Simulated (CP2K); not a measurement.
# GFN2-xTB run of C4F8 (octafluorocyclobutane)

Aim: the energy difference between two shapes of C4F8 (octafluorocyclobutane) at GFN2-xTB, from 2 runs. 

The calculation is run with CP2K 2026.2.

3 further runs of the same task are left out: 1 that didn't finish, 2 set aside as unsound or not needed.

**1. Starting point**

The species is C4F8 (12 atoms), meant as a singlet with charge 0. SMILES: `FC1(F)C(F)(F)C(F)(F)C1(F)F`. The coordinates come from a GFN2-xTB relaxation.

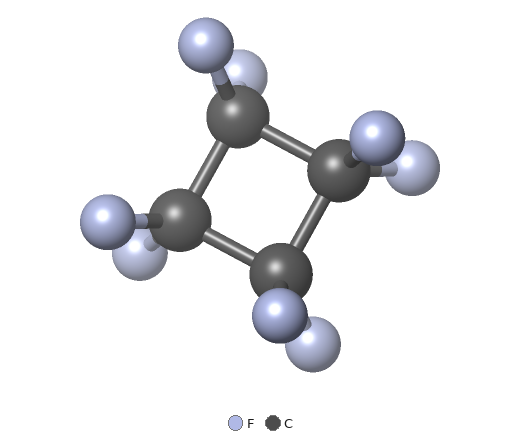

The structure, seen from a chosen angle (fluorine light blue, carbon dark grey).

**2. Energy and forces at GFN2-xTB**

File molecule.inp:

```
&GLOBAL
   PROJECT molecule
   RUN_TYPE ENERGY_FORCE
   PRINT_LEVEL MEDIUM
&END
&FORCE_EVAL
   METHOD QUICKSTEP
   &DFT
      &QS
         METHOD XTB
         EPS_DEFAULT 1.0E-10
         &XTB
            GFN_TYPE TBLITE
            &TBLITE
               METHOD GFN2
            &END
            CHECK_ATOMIC_CHARGES F
         &END
      &END
      ! isolated system
      &POISSON
         PERIODIC NONE
         POISSON_SOLVER ANALYTIC
      &END
      &SCF
         SCF_GUESS ATOMIC
         EPS_SCF 1.0E-07
         MAX_SCF 150
         ADDED_MOS 4
         &DIAGONALIZATION
            ALGORITHM STANDARD
         &END
         &MIXING
            METHOD DIRECT_P_MIXING
            ALPHA 0.4
         &END
         &SMEAR ON
            METHOD FERMI_DIRAC
            ELECTRONIC_TEMPERATURE [K] 300
         &END
      &END
      ! extra output
      &PRINT
         &MOMENTS
            PERIODIC F
            REFERENCE COM
            MAX_MOMENT 1
         &END
         &MO ON
            ENERGIES T
            OCCUPATION_NUMBERS T
            NDIGITS 6
            &EACH
               QS_SCF 0
            &END
            ADD_LAST NUMERIC
         &END
         &HIRSHFELD OFF
         &END
      &END
   &END
   &SUBSYS
      &CELL
         ABC 19.5 19.4 18.8
         PERIODIC NONE
      &END
      &COORD
         F     11.496915    10.784100    10.104710
         C     10.676405    10.276840     9.182470
         F     11.151815    10.592550     7.976590
         C      9.163295    10.629970     9.398660
         F      8.569215    11.180830     8.338530
         F      8.920635    11.397630    10.462490
         C      8.838235     9.109280     9.606220
         F      8.003085     8.592550     8.703910
         F      8.382625     8.805950    10.823410
         C     10.348925     8.754890     9.374740
         F     10.578715     8.002370     8.296930
         F     10.950955     8.186510    10.420800
      &END
   &END
   &PRINT
      &FORCES ON
      &END
   &END
&END
```

Launch:

```sh
$ OMP_NUM_THREADS=1 cp2k.psmp molecule.inp > molecule.out
```

The log of the run:

```text
CP2K| version string:                                       CP2K version 2026.2
[...]
 GLOBAL| Method name                                                        CP2K
[...]
 GLOBAL| Run type                                                   ENERGY_FORCE
[...]
                             - Atoms:                                         12
[...]
                             - Spherical basis functions:                     48
[...]
 Number of electrons:                                                         72
[...]
  *** SCF run converged in    13 steps ***
[...]
  Fermi energy:                                                -0.19074353578793
[...]
 TB_DIPOLE| Moment [Debye]         -0.00151813      -0.00091742      -0.00408410
 TB_DIPOLE| Derivative [a.u.]       0.00000000       0.00000000       0.00000000
[...]
 ENERGY| Total FORCE_EVAL ( QS ) energy [hartree]            -46.363585848032429
 FORCES| Atomic forces [hartree/bohr]
 FORCES|   Atom     x               y               z               |f|
 FORCES|      1 -9.10077141E-05 -6.12595685E-05 -1.43259525E-04   1.80439547E-04
 FORCES|      2  1.87285986E-06  4.40367705E-05  1.18562307E-04   1.26490179E-04
 FORCES|      3 -3.61456439E-06  7.38510859E-06  5.88776033E-05   5.94489451E-05
 FORCES|      4  3.49710394E-05 -1.01965039E-04  3.54194000E-05   1.13465310E-04
 FORCES|      5  1.72088077E-05 -5.26838986E-05 -5.43854140E-05   7.76499162E-05
 FORCES|      6  3.29441860E-05 -2.87149801E-05  4.52292285E-06   4.39354788E-05
 FORCES|      7  2.08213454E-04  1.25067007E-04  2.89316268E-04   3.77754552E-04
 FORCES|      8 -8.95319515E-05 -5.33657082E-05 -1.81288545E-04   2.09115771E-04
 FORCES|      9  4.93378410E-05  2.16728554E-05 -9.07533602E-05   1.05546708E-04
 FORCES|     10 -1.13982312E-04  2.74517666E-05 -7.31031827E-05   1.38165272E-04
 FORCES|     11 -2.27727254E-05  4.18190061E-05  5.83177761E-05   7.52887063E-05
 FORCES|     12 -2.36389202E-05  3.05566807E-05 -2.22262503E-05   4.45703431E-05
 FORCES| Sum     9.97330473E-17  5.49961552E-17  7.83336070E-18
[...]
```

Wall time 0.44 s (1 thread of Arm Neoverse N1, shared host); peak memory 0.14 GiB.

**3. The distorted shape**

File run.inp:

```
&GLOBAL
   PROJECT_NAME run
   RUN_TYPE ENERGY_FORCE
   PRINT_LEVEL MEDIUM
&END GLOBAL

&FORCE_EVAL
   METHOD QS
   &DFT
      CHARGE 0
      MULTIPLICITY 1
      &QS
         METHOD XTB
         EPS_DEFAULT 1.0E-10
         &XTB
            GFN_TYPE TBLITE
            &TBLITE
               METHOD GFN2
            &END TBLITE
            CHECK_ATOMIC_CHARGES F
         &END XTB
      &END QS
      &POISSON
         PERIODIC NONE
         POISSON_SOLVER ANALYTIC
      &END POISSON
      &SCF
         SCF_GUESS ATOMIC
         EPS_SCF 1.0E-07
         MAX_SCF 150
         ADDED_MOS 4
         &DIAGONALIZATION
            ALGORITHM STANDARD
         &END DIAGONALIZATION
         &MIXING
            METHOD DIRECT_P_MIXING
            ALPHA 0.4
         &END MIXING
         &SMEAR ON
            METHOD FERMI_DIRAC
            ELECTRONIC_TEMPERATURE [K] 300
         &END SMEAR
      &END SCF
      &PRINT
         &MOMENTS
            PERIODIC F
            REFERENCE COM
            MAX_MOMENT 1
         &END MOMENTS
         &MO ON
            ENERGIES T
            OCCUPATION_NUMBERS T
            NDIGITS 6
            &EACH
               QS_SCF 0
            &END EACH
            ADD_LAST NUMERIC
         &END MO
         &HIRSHFELD OFF
         &END HIRSHFELD
      &END PRINT
   &END DFT
   &SUBSYS
      &CELL
         ABC [angstrom] 19.5 19.4 18.8
         PERIODIC NONE
      &END CELL
      &COORD
         F     11.513829    10.810954    10.113052
         C     10.661805    10.292424     9.191127
         F     11.181196    10.640708     7.978662
         C      9.173553    10.671764     9.360662
         F      8.575880    11.220298     8.364894
         F      8.957749    11.391681    10.439732
         C      8.838980     9.135572     9.608891
         F      7.986171     8.602256     8.696237
         F      8.393385     8.805498    10.821338
         C     10.380199     8.788807     9.352602
         F     10.575876     8.008318     8.296192
         F     10.976635     8.172043    10.395800
      &END COORD
   &END SUBSYS
   &PRINT
      &FORCES ON
      &END FORCES
   &END PRINT
&END FORCE_EVAL
```

Launch:

```sh
$ OMP_NUM_THREADS=1 cp2k.psmp -i run.inp -o run.out
```

The log of the run:

```text
CP2K| version string:                                       CP2K version 2026.2
[...]
 GLOBAL| Method name                                                        CP2K
[...]
 GLOBAL| Run type                                                   ENERGY_FORCE
[...]
                             - Atoms:                                         12
[...]
                             - Spherical basis functions:                     48
[...]
 Number of electrons:                                                         72
[...]
  *** SCF run converged in    15 steps ***
[...]
  Fermi energy:                                                -0.21004951829562
[...]
 TB_DIPOLE| Moment [Debye]         -0.22335580       0.22119875      -0.09517083
 TB_DIPOLE| Derivative [a.u.]       0.00000000       0.00000000       0.00000000
[...]
 ENERGY| Total FORCE_EVAL ( QS ) energy [hartree]            -46.357515377298519
 FORCES| Atomic forces [hartree/bohr]
 FORCES|   Atom     x               y               z               |f|
 FORCES|      1 -1.30056812E-02 -6.16388503E-03 -7.19681222E-03   1.60914676E-02
 FORCES|      2  3.43767155E-02  1.72152173E-02 -1.54769697E-02   4.14446482E-02
 FORCES|      3 -6.48330009E-03 -5.54492660E-03  1.10958733E-02   1.39963493E-02
 FORCES|      4  9.26310608E-03 -3.41974529E-02  2.78267482E-02   4.50510692E-02
 FORCES|      5 -1.44381594E-02  1.43104998E-02 -3.08954800E-02   3.69835306E-02
 FORCES|      6 -4.32069547E-03  1.47582289E-02  1.81248725E-02   2.37694075E-02
 FORCES|      7  7.32641470E-04 -7.68052626E-03 -1.31777736E-02   1.52702641E-02
 FORCES|      8  1.01555645E-02  5.57649540E-03  9.01183392E-03   1.46780769E-02
 FORCES|      9  1.60002441E-03  4.53422519E-03 -3.26095039E-03   5.80973955E-03
 FORCES|     10 -1.64482438E-02 -1.54535953E-02  1.47854382E-02   2.69808731E-02
 FORCES|     11  1.79099690E-03  3.59570131E-03 -5.52557489E-03   6.83145048E-03
 FORCES|     12 -3.22296882E-03  9.05001824E-03 -5.31120528E-03   1.09772155E-02
 FORCES| Sum     5.42101086E-17 -1.66533454E-16  1.54390389E-16
[...]
```

Wall time 0.46 s (1 thread of Arm Neoverse N1, shared host); peak memory 0.14 GiB.

**4. Results**

At GFN2-xTB:

| quantity | value |
| --- | --- |
| first shape: total energy | -46.36359 Eh |
| first shape: dipole moment (from atomic charges alone) | 0.00 D |
| first shape: HOMO energy | -14.32 eV |
| first shape: LUMO energy | -4.33 eV |
| first shape: HOMO–LUMO gap | 9.99 eV |
| first shape: largest force on an atom | 0.019 eV/Å |
| distorted shape: total energy | -46.35752 Eh |
| distorted shape: dipole moment (from atomic charges alone) | 0.33 D |
| distorted shape: HOMO energy | -14.31 eV |
| distorted shape: LUMO energy | -4.86 eV |
| distorted shape: HOMO–LUMO gap | 9.46 eV |
| distorted shape: largest force on an atom | 2.317 eV/Å |
| energy change with the atoms displaced | 0.165 eV |

What this shows: With the atoms displaced the energy rises by 0.17 eV (3.8 kcal/mol). The dipole (distorted shape) comes from point charges on the atoms alone, without atomic dipoles, so it is partial.
